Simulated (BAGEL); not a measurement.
# CH4FGaO (SMILES C[O][GaH][F]) at HF/STO-3G (density fitting with qzvpp-jkfit)

Aim: the energy change on altering one bond length of CH4FGaO at HF/STO-3G (density fitting with qzvpp-jkfit), from 2 runs. 

The calculation is run with BAGEL 1.2.2.

2 further runs of the same task are left out: 1 that didn't finish, 1 set aside as unsound or not needed.

## (1) Starting point

CH4FGaO: 8 atoms, total charge 0, spin state singlet. As SMILES, `C[O][GaH][F]`. The shape comes from GFN2-xTB, which is rough for such elements, and wasn't checked as a minimum. This is one conformer, not always the lowest.

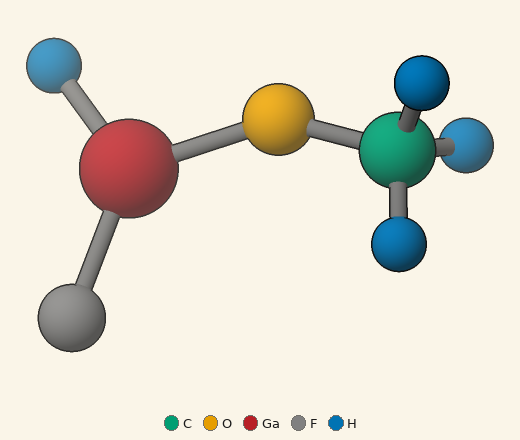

The structure, seen from a chosen angle (carbon teal, oxygen amber, gallium red, fluorine grey, hydrogen blue).

## (2) A single-point energy at HF/STO-3G (density fitting with qzvpp-jkfit)

Input file hf.json:

```json
{ "bagel" : [

{
  "title" : "molecule",
  "basis" : "sto-3g",
  "df_basis" : "qzvpp-jkfit",
  "angstrom" : "true",
  "geometry" : [
    { "atom" : "C", "xyz" : [    0.436300,    1.274010,    0.043120 ] },
    { "atom" : "O", "xyz" : [    0.179900,   -0.061870,    0.440100 ] },
    { "atom" : "Ga", "xyz" : [   -0.507920,   -1.583530,    0.023000 ] },
    { "atom" : "F", "xyz" : [   -1.318860,   -1.930610,   -1.485440 ] },
    { "atom" : "H", "xyz" : [    1.510130,    1.460760,    0.121260 ] },
    { "atom" : "H", "xyz" : [    0.116490,    1.461310,   -0.985240 ] },
    { "atom" : "H", "xyz" : [   -0.100060,    1.951840,    0.711520 ] },
    { "atom" : "H", "xyz" : [   -0.315970,   -2.571910,    1.131680 ] }
  ]
},
{ "title" : "hf" },
{ "title" : "print", "file" : "orbitals.molden", "orbitals" : "true" }

]}
```

Run with:

```console
$ BAGEL_NUM_THREADS=1 BAGEL hf.json > hf.out
```

The log of the run:

```text
* using 1 threads per process

  ===============================================================
  ===============================================================

  *** Geometry ***

  { "atom" : "C", "xyz" : [      0.824488,      2.407530,      0.081485 ] },
  { "atom" : "O", "xyz" : [      0.339962,     -0.116917,      0.831668 ] },
  { "atom" : "Ga", "xyz" : [     -0.959830,     -2.992438,      0.043464 ] },
  { "atom" : "F", "xyz" : [     -2.492284,     -3.648324,     -2.807075 ] },
  { "atom" : "H", "xyz" : [      2.853732,      2.760436,      0.229148 ] },
  { "atom" : "H", "xyz" : [      0.220134,      2.761476,     -1.861834 ] },
  { "atom" : "H", "xyz" : [     -0.189086,      3.688443,      1.344578 ] },
  { "atom" : "H", "xyz" : [     -0.597097,     -4.860206,      2.138565 ] },

  Number of auxiliary basis functions:      567

  Since a DF basis is specified, we compute 2- and 3-index integrals:
    o Being stored without compression. Storage requirement is 0.006 GB

  Number of basis functions:       37
  Number of electrons      :       58

    * METHOD: MOLECULE                             0.27

  *** RHF ***

  === Nuclear Repulsion ===
   279.4440767663

      * DIIS with orbital gradients will be used.

  === RHF iteration (sto-3g) ===
      0      -2112.38900127          0.01520424           0.05
      1      -2112.49548566          0.00479905           0.05
      2      -2112.50560486          0.00114692           0.05
      3      -2112.50667793          0.00041908           0.05
      4      -2112.50686444          0.00019866           0.05
      5      -2112.50694394          0.00007515           0.05
      6      -2112.50695640          0.00003164           0.05
      7      -2112.50695836          0.00001499           0.05
      8      -2112.50695881          0.00000630           0.05
      9      -2112.50695889          0.00000319           0.05
     10      -2112.50695890          0.00000162           0.05
     11      -2112.50695891          0.00000073           0.05
     12      -2112.50695891          0.00000032           0.05
     13      -2112.50695891          0.00000014           0.05
     14      -2112.50695891          0.00000007           0.05
     15      -2112.50695891          0.00000004           0.05
     16      -2112.50695891          0.00000002           0.05
     17      -2112.50695891          0.00000001           0.05
     18      -2112.50695891          0.00000000           0.05
    * SCF iteration converged.

    * Permanent dipole moment:
           (   -0.096590,    -0.290421,    -0.001941) a.u.

    * METHOD: HF                                   1.05

    * METHOD: PRINT                                0.00

  ===============================================================
```

It took 1.5 s on 1 thread of Arm Neoverse V2, shared host.

## (3) The distorted shape

Input file input.json:

```json
{ "bagel" : [

{
  "title" : "molecule",
  "basis" : "sto-3g",
  "df_basis" : "qzvpp-jkfit",
  "angstrom" : true,
  "geometry" : [
    { "atom" : "C", "xyz" : [       0.532231,       1.217827,       0.351591 ] },
    { "atom" : "O", "xyz" : [       0.275831,      -0.118053,       0.748571 ] },
    { "atom" : "Ga", "xyz" : [      -0.411989,      -1.639713,       0.331471 ] },
    { "atom" : "F", "xyz" : [      -1.222929,      -1.986793,      -1.176969 ] },
    { "atom" : "H", "xyz" : [       1.606061,       1.404577,       0.429731 ] },
    { "atom" : "H", "xyz" : [       0.116490,       1.461310,      -0.985240 ] },
    { "atom" : "H", "xyz" : [      -0.004129,       1.895657,       1.019991 ] },
    { "atom" : "H", "xyz" : [      -0.220039,      -2.628093,       1.440151 ] }
  ]
},

{ "title" : "hf" },

{ "title" : "print", "file" : "orbitals.molden", "orbitals" : true }

]}
```

Run with:

```console
$ BAGEL_NUM_THREADS=1 BAGEL input.json > input.out
```

The log of the run:

```text
* using 1 threads per process

  ===============================================================
  ===============================================================

  *** Geometry ***

  { "atom" : "C", "xyz" : [      1.005771,      2.301359,      0.664411 ] },
  { "atom" : "O", "xyz" : [      0.521245,     -0.223088,      1.414594 ] },
  { "atom" : "Ga", "xyz" : [     -0.778546,     -3.098608,      0.626389 ] },
  { "atom" : "F", "xyz" : [     -2.311001,     -3.754495,     -2.224149 ] },
  { "atom" : "H", "xyz" : [      3.035015,      2.654266,      0.812074 ] },
  { "atom" : "H", "xyz" : [      0.220134,      2.761476,     -1.861834 ] },
  { "atom" : "H", "xyz" : [     -0.007803,      3.582273,      1.927504 ] },
  { "atom" : "H", "xyz" : [     -0.415813,     -4.966376,      2.721491 ] },

  Number of auxiliary basis functions:      567

  Since a DF basis is specified, we compute 2- and 3-index integrals:
    o Being stored without compression. Storage requirement is 0.006 GB

  Number of basis functions:       37
  Number of electrons      :       58

    * METHOD: MOLECULE                             0.26

  *** RHF ***

  === Nuclear Repulsion ===
   278.2564600907

      * DIIS with orbital gradients will be used.

  === RHF iteration (sto-3g) ===
      0      -2112.33331779          0.01542269           0.05
      1      -2112.44138990          0.00494668           0.05
      2      -2112.45189969          0.00116152           0.05
      3      -2112.45303026          0.00042121           0.05
      4      -2112.45320491          0.00019782           0.05
      5      -2112.45328357          0.00007140           0.05
      6      -2112.45329467          0.00003139           0.05
      7      -2112.45329675          0.00001256           0.05
      8      -2112.45329703          0.00000619           0.05
      9      -2112.45329710          0.00000306           0.05
     10      -2112.45329712          0.00000145           0.05
     11      -2112.45329712          0.00000073           0.05
     12      -2112.45329712          0.00000034           0.05
     13      -2112.45329712          0.00000015           0.05
     14      -2112.45329712          0.00000007           0.05
     15      -2112.45329712          0.00000004           0.05
     16      -2112.45329712          0.00000002           0.05
     17      -2112.45329712          0.00000001           0.05
    * SCF iteration converged.

    * Permanent dipole moment:
           (   -0.104603,    -0.212765,    -0.091888) a.u.

    * METHOD: HF                                   0.98

    * METHOD: PRINT                                0.00

  ===============================================================
```

Wall time 1.4 s (1 thread of Arm Neoverse V2, shared host).

## (4) Results

Level: HF/STO-3G (density fitting with qzvpp-jkfit).

```
                                                         quantity           value
                                        first shape: total energy  -2112.50696 Eh
                                       first shape: dipole moment          0.78 D
                                         first shape: HOMO energy        -7.63 eV
                                         first shape: LUMO energy         6.06 eV
                                       first shape: HOMO–LUMO gap        13.69 eV
                                    distorted shape: total energy  -2112.45330 Eh
                                   distorted shape: dipole moment          0.65 D
                                     distorted shape: HOMO energy        -7.60 eV
                                     distorted shape: LUMO energy         6.00 eV
                                   distorted shape: HOMO–LUMO gap        13.60 eV
energy change with the C1–H6 bond stretched from 1.093 to 1.421 Å        1.460 eV
```

**Reading.** With the C1–H6 bond stretched from 1.093 to 1.421 Å the energy rises by 1.46 eV (34 kcal/mol). The first shape isn't relaxed at this level, so the change isn't measured from a minimum. The minimal basis adds a large error of its own.
